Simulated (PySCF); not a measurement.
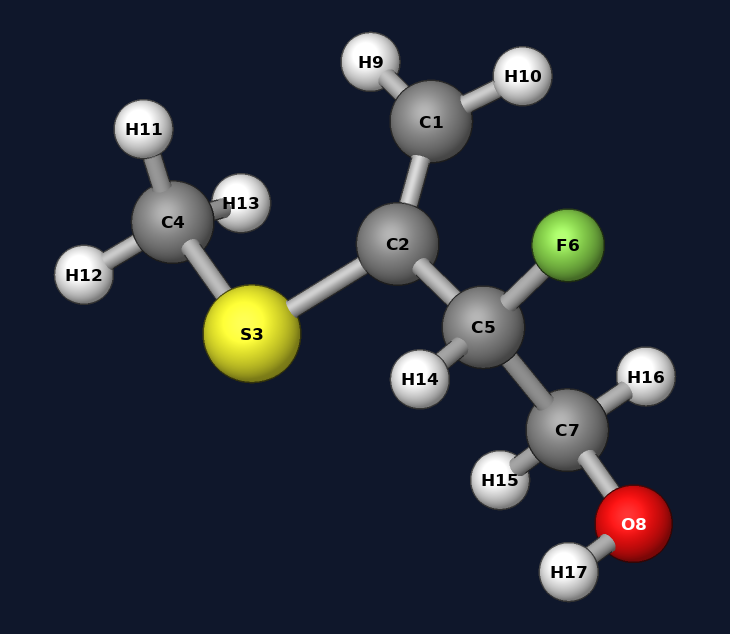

Computed geometry: GFN2-xTB optimisation. No frequency run is at hand to confirm it as a minimum. Level of theory: GIAO PBE0/pcSseg-1 NMR shielding, non-relativistic, gas phase (PySCF 2.14.0). Principal shieldings σ11 ≤ σ22 ≤ σ33, span Ω = σ33 − σ11, skew κ = 3(σiso − σ22)/Ω.

Give the shielding tensors of the S atoms.

```json
{"atom": "S3", "σ11": "314.8", "σ22": "434.1", "σ33": "712.1", "σiso": "487.0", "Ω": "397.2", "κ": "0.40"}
```

Shieldings and span in ppm.

Time and hardware: the PBE0/pcSseg-1 NMR shielding run behind this (17 atoms in its input) took 49 s of wall time on one thread (processor not recorded).
